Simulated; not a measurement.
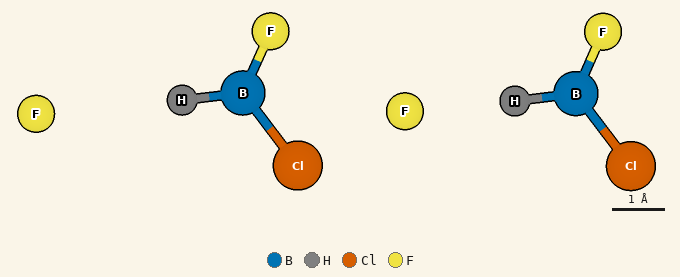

Two geometries of BHClF2 (multiplicity 2), drawn at one scale. One is the start of a relaxation, the other its converged end. A ball-and-stick model, seen face on.

All numbers below come from UHF/6-31G*. (collinear spin; force threshold 0.03 eV/Å; at most 50 steps)

Which one is relaxed?

Answer. The left one is the relaxed one. The run was meant to prepare an end point of a later path (reaction) calculation, from a guessed geometry; whether the relaxed structure still is that end point isn't judged here. The atom that moves furthest after the best rigid fit is an F atom (0.56 Å). By element the largest moves are F 0.56 Å, H 0.14 Å, B 0.14 Å, Cl 0.13 Å. Among the contacts that change: B–H 1.184 → 1.178 Å. After 5 geometry steps the energy has fallen by 0.075 eV. The largest force component goes from 0.39 to 0.012 eV/Å.

Limits of the set-up: Hartree-Fock leaves out electron correlation.

The run behind this (5 atoms in its input) took 31 s of wall time on one thread of Arm Neoverse N1, with a peak memory of 0.17 GiB. The host was shared, and the program was a development build.
